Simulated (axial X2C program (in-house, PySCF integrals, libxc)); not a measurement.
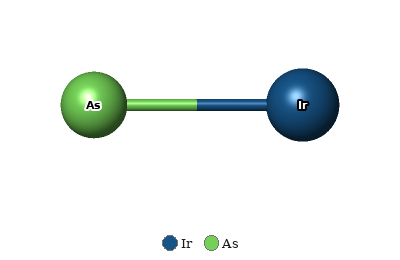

Figure 1. The molecule at the reference distance of 2.198 Å.

IrAs: relativistic diatomic calculation

- system: IrAs, single determinant with M_S = 2 and |Λ| = 2.
- method: HF, spin-free X2C-1e, Ir dyall-cv3z, As dyall-cv3z (cores contracted) (axial X2C program (in-house, PySCF integrals, libxc))

**Input file**
```
{"zs": [77, 33], "q": 0, "bas": ["dyall-cv3z", "dyall-cv3z"], "levels": ["PBE0", "HF", "PBEsol"], "cc": true, "r0": 2.43, "thr": -2.0, "nmax": 90, "npts": 10, "nst": 2, "ntry": 6}
```

The line is the task of a batch: nuclear charges, charge, bases, the levels to run, a first guess of the distance and further settings. This report covers HF without spin-orbit coupling. The log is that of the reference distance 2.198 Å.

Launched within a batch (the task file carries these settings):
```bash
python <driver script> task.json out
```

**Log**
```
spin-free X2C-1e  HF
basis functions 281  fitting functions 1470  grid points 5800
iter        total energy     max residual
   1     -20083.204260402     1.09e+00
   2     -20083.259346431     1.76e-02
   3     -20083.263147354     1.19e-01
   4     -20083.266637549     4.73e-02
   5     -20083.268127732     1.66e-02
   6     -20083.268624447     2.09e-02
   7     -20083.268786123     6.17e-03
   8     -20083.268825940     2.10e-03
   9     -20083.268839751     2.94e-03
  10     -20083.268849498     1.07e-03
  11     -20083.268853479     3.69e-04
  12     -20083.268854865     4.92e-04
  13     -20083.268855266     1.84e-04
  14     -20083.268855382     3.59e-05
  15     -20083.268855407     5.78e-05
  16     -20083.268855412     1.30e-05
  17     -20083.268855413     2.99e-06
converged
one-electron -28823.10299157  Coulomb 8558.55921473  exact exchange -430.48089884  xc functional 0.00000000  nuclear repulsion 611.75582027
correlated 14  virtual 324  natural virtual 90  E(MP2) -0.390017804  MP2 remainder -0.032746941
iter   CCSD correlation   residual
   1     -0.341631466   1.71e-01
   2     -0.353064962   8.16e-02
   3     -0.358360553   4.25e-02
   4     -0.359580238   2.24e-02
   5     -0.360407358   1.08e-02
   6     -0.360536693   4.11e-03
   7     -0.360558044   1.70e-03
   8     -0.360581783   7.43e-04
   9     -0.360573589   3.26e-04
  10     -0.360578513   1.23e-04
  11     -0.360576441   5.52e-05
  12     -0.360576989   2.74e-05
  13     -0.360576776   1.38e-05
  14     -0.360576727   6.74e-06
  15     -0.360576694   3.35e-06
  16     -0.360576650   1.80e-06
  17     -0.360576619   9.30e-07
  18     -0.360576597   5.10e-07
  19     -0.360576581   2.43e-07
(T) -0.019206551206104233  T1 0.0621  D1 0.1651  max T2 0.062
```

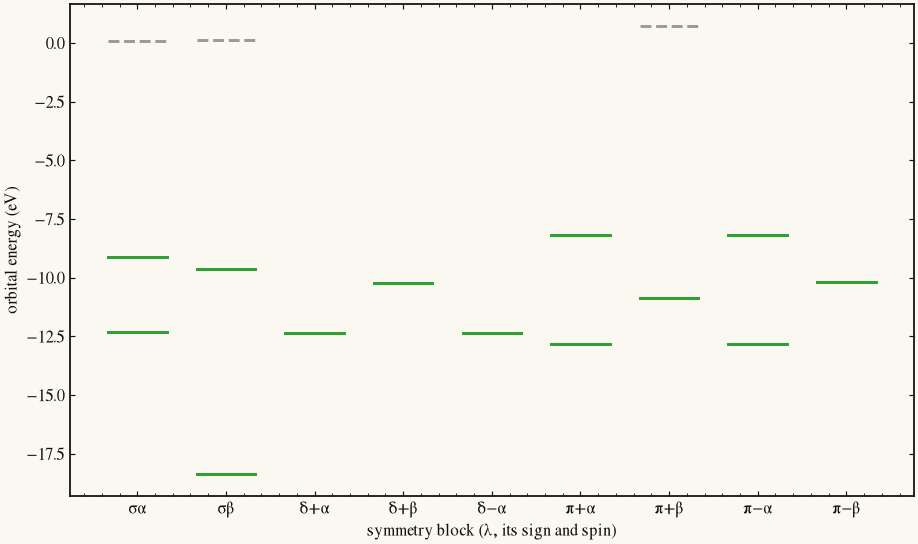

Figure 2. Orbital energies near the frontier at 2.20 Å, filled (solid) and empty (dashed); a label such as π−α means λ = −1 and α spin. The highest filled orbital (π+α; 65 % As p, 16 % Ir d) lies at −8.20 eV, the lowest empty one (σα; 45 % Ir p, 27 % Ir s) at 0.07 eV.

**Outcome**

| quantity | value |
| --- | --- |
| outcome | not converged in a step after the SCF shown |
| largest ⟨S²⟩ along the curve | 6.09 |
| hardware | 1 thread of Arm Neoverse V2, 24 GiB of memory available, shared host |
| wall time | 8.3 s |
| peak memory | 0.96 GiB |

**What went wrong**

The SCF whose log is shown converged, but a later step did not. The run therefore gave no full result. Hartree–Fock lacks correlation, so it usually binds too weakly.
